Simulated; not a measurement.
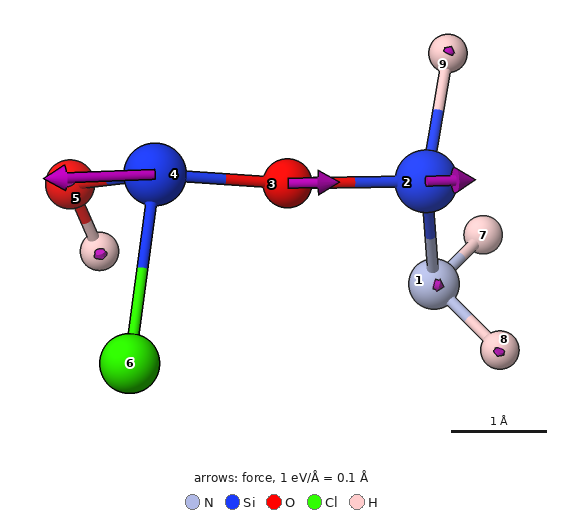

Starting geometry of Si₂NH₄O₂Cl with the computed forces as purple arrows. The picture is a ball-and-stick view, seen at a tilt.

The run was meant to prepare an end point of a later path (inversion) calculation, from a guessed geometry; whether the relaxed structure still is that end point isn't judged here.

These are results of RKS PBE/def2-SVP, not measurements. Settings: no spin polarisation; force threshold 0.015 eV/Å; at most 40 steps.

**Is this structure relaxed? If not, where do the atoms go?**

It isn't relaxed: the largest force vector, on a Si atom, is 12.08 eV/Å. The final displacements have little in common with the starting forces (cosine between the two patterns 0.04). The energy falls by 79.8 kcal/mol in 24 accepted moves (25 points after the start). The largest force component goes from 7.9 to 0.011 eV/Å. The line search rejected the trial step at point 16 of the run, counted from 0. The atom that moves furthest after the best rigid fit is an H atom (2.19 Å). Largest moves by element: H 2.19 Å, O 1.43 Å, Cl 0.78 Å, Si 0.63 Å, N 0.62 Å. Some distances before and after: O–Si 1.451 → 1.924 Å, O–Si 1.688 → 1.770 Å, O–Si 1.520 → 1.589 Å, N–Si 1.732 → 1.676 Å. Among the angles between lasting bonds that change: Si–O–Si 175.5° → 127.1°, Si–N–H 104.7° → 128.4°, N–Si–O 104.5° → 121.9°. Among other motions, groups turn about O–Si by about 55°. Cost: 85 s on 2 threads of Arm Neoverse V1, on a shared host, peak memory 0.16 GiB.
